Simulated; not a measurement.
The Bh⁺ ion; electrons: [Rn] 5f14 6d3 7s2 7p1 (high spin). Theory: scalar-relativistic Kohn-Sham, PBE, spin-polarised, spherical densities, finite nucleus (computed with the in-house radial solver).

```
Z 107
configuration [Rn] 5f14 6d3 7s2 7p1
relativity scalar-relativistic
functional pbe,pbe
spin polarised
nucleus finite rms 5.9733 fm
c 137.035999084
```

Launched within a batch that task.json describes:
```bash
python run_ks.py task.json out
```

Wanted: the radial probability densities P² of 7s up and 7p up, each times its occupation.

7s up: outer maximum at 2.31 bohr, ⟨r⟩ = 2.59 bohr, 6 nodes, eigenvalue −17.7 eV; 7p up: outer maximum at 3.15 bohr, ⟨r⟩ = 3.62 bohr, 5 nodes, eigenvalue −8.75 eV.

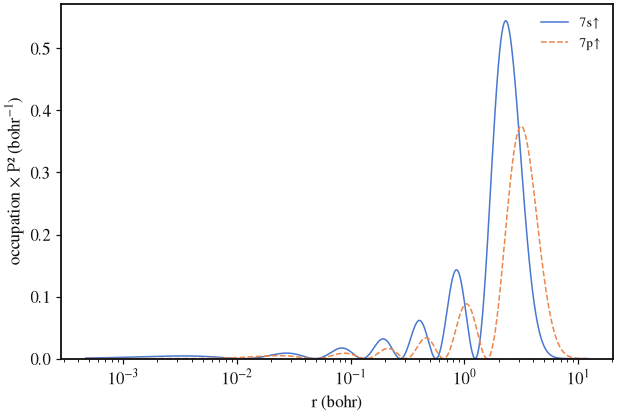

Cost: the run behind this took 0.47 s of wall time on one thread of Arm Neoverse N1. The host was shared with other jobs.
